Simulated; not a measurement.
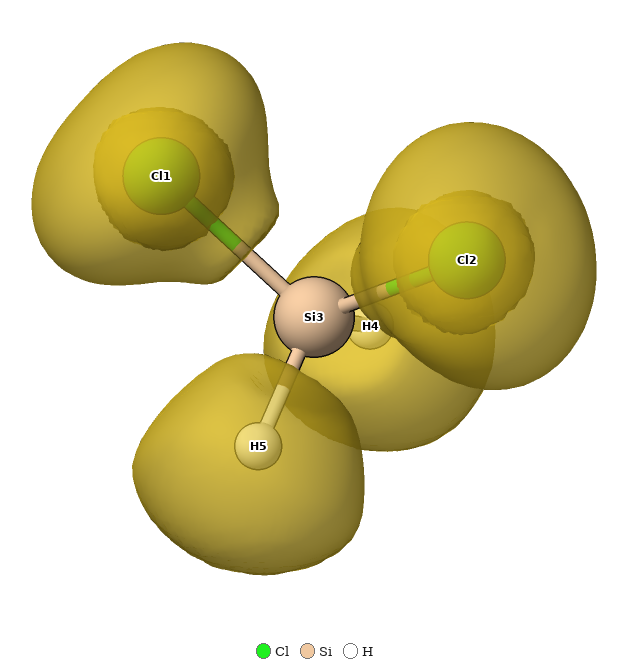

Figure 1: Cl$_{2}$H$_{2}$Si (SMILES Cl[SiH2]Cl). Isosurface of the ELF at 0.75 (yellow), seen at a tilt. Only the valence region is drawn (cores and ρ < 0.01 e/Å³ removed).

Geometry: B3LYP/6-31G*.

Method: isolated molecule in a Gaussian basis; Kohn-Sham density functional theory, functional PBE0.

```xyz
5

Cl   -3.3189   -0.1084   -1.6028
Cl   -2.1197   -3.2099   -0.8908
Si   -1.9437   -1.1889   -0.5046
H    -2.2178   -0.9658    0.9286
H    -0.5900   -0.7573   -0.9046
```

Identify the bonds, lone pairs and shells in this picture.

Answer. The surface consists of two regions around hydrogen nuclei and two regions on Cl in which the atom's valence shell and bonds are merged.

Values along some short contacts:
Si–Cl (2.07 Å): the ELF peaks at about 0.85 between the atoms: a polar covalent bond. Si–H (1.48 Å): the ELF climbs to about 1 towards the hydrogen, as it does in any bond to H.

Run time: the run behind this (5 atoms in its input) took 13 s of wall time on one thread of AMD EPYC (Zen 3). The host was shared, so the time is rough. The program was a development build.
